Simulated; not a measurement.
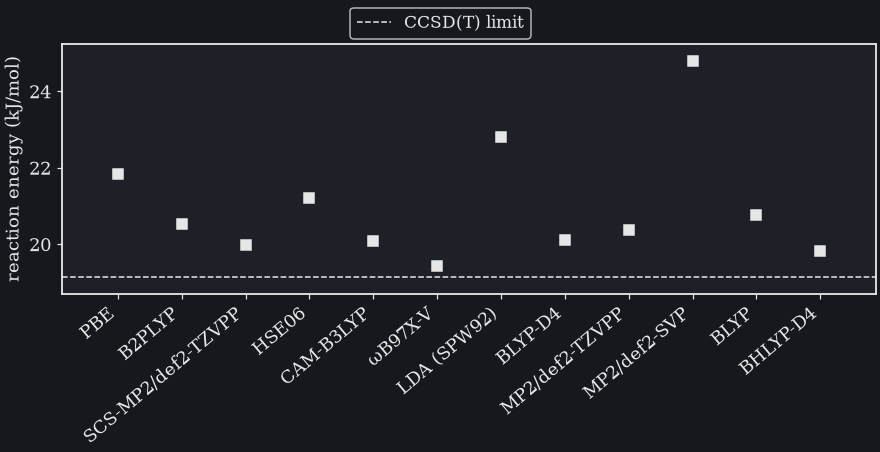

Electronic reaction energy of CH₇Al₂N ([CH3][AlH][NH][AlH2]) + CH₆BN (CBN) → C₂H₉AlBN (CB[NH][AlH][CH3]) + AlNH₄ ([NH2][AlH2]) (SMILES in brackets) at several levels (functionals in def2-TZVPP unless a basis is named), isolated molecules at PBE0-D4 triple-zeta geometries, minima by their frequencies, no zero-point or thermal terms. The line is frozen-core CCSD(T) at the basis limit (MP2 extrapolated from triple and quadruple zeta, plus CCSD(T) less MP2 in a smaller set). B2PLYP holds a correlation term that converges slowly with the basis, so part of the distance to the limit is basis error. No dispersion term is added to PBE, B2PLYP, HSE06, CAM-B3LYP and BLYP. The distance of SCS-MP2/def2-TZVPP, MP2/def2-TZVPP and MP2/def2-SVP to the limit includes basis error.

> What do zero-point energy and temperature add?

Zero-point change −2.6 kJ/mol; at 298.15 K and 1 bar the CCSD(T) limit plus thermal terms gives an enthalpy of reaction of 17.4 and a free energy of 17.7 kJ/mol (harmonic PBE0-D4 modes, ideal gas).

> Give the values.

```csv
level,kJ/mol,less CCSD(T) limit
PBE,21.8,2.7
B2PLYP,20.5,1.4
SCS-MP2/def2-TZVPP,20.0,0.8
HSE06,21.2,2.1
CAM-B3LYP,20.1,0.9
ωB97X-V,19.4,0.3
LDA (SPW92),22.8,3.7
BLYP-D4,20.1,1.0
MP2/def2-TZVPP,20.4,1.2
MP2/def2-SVP,24.8,5.6
BLYP,20.8,1.6
BHLYP-D4,19.8,0.7
CCSD(T) limit,19.1,0.0
```

Caveats: one conformer of each flexible molecule.
